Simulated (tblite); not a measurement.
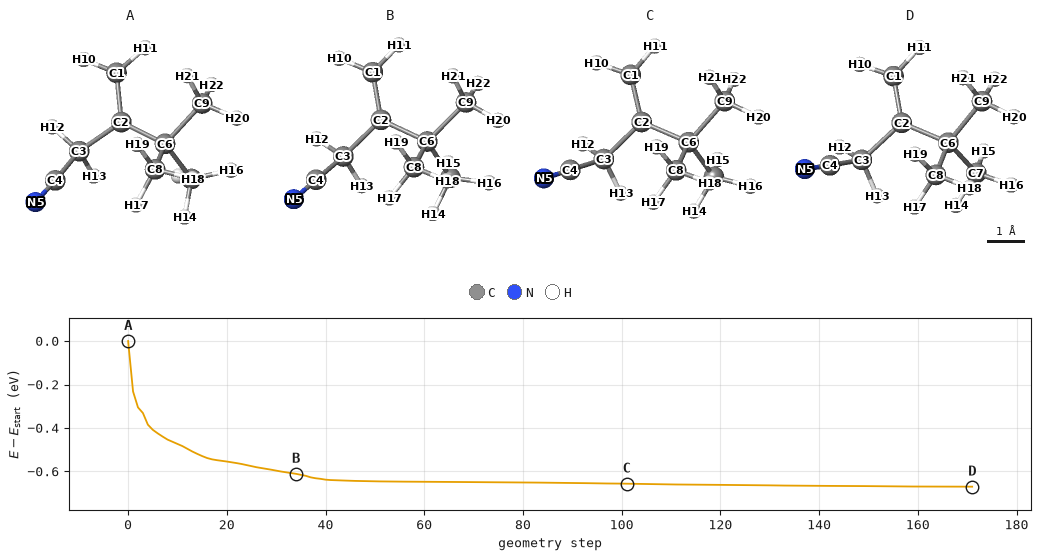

Frames of a relaxation of C8H13N, marked on the history of the run. Style: ball-and-stick. Shown at a tilt.

Computed with tblite, GFN2-xTB geometry optimisation, gas phase. 

### Describe the path.

The energy falls by 0.670 eV in 171 geometry steps. The atom that moves furthest after the best rigid fit is N5 (1.03 Å). Largest moves by element: N 1.03 Å, H 0.96 Å, C 0.53 Å. Some distances before and after: C8–H18 1.134 → 1.088 Å, C6–C8 1.489 → 1.534 Å, C1–C2 1.365 → 1.324 Å, C3–H12 1.119 → 1.094 Å. Bond angles that change, for instance: C3–C2–C6 124.3° → 116.7°, H10–C1–H11 121.8° → 115.5°, C2–C6–C8 115.3° → 110.1°. Among other motions, groups turn about C6–C7 by about 40°, C2–C3 by about 30°. From step 0 to 34: H14 moves most (0.54 Å), energy −0.611 eV. From step 34 to 101: N5 moves most (0.63 Å), energy −0.045 eV. From step 101 to 171: N and H atoms move most (0.37 Å), energy −0.014 eV.

Time and hardware: the GFN2-xTB geometry optimisation behind this (22 atoms in its input) took 1.2 s of wall time on one thread of Arm Neoverse V1, with a peak memory of 0.18 GiB. The host was shared with other jobs, which can slow a run.
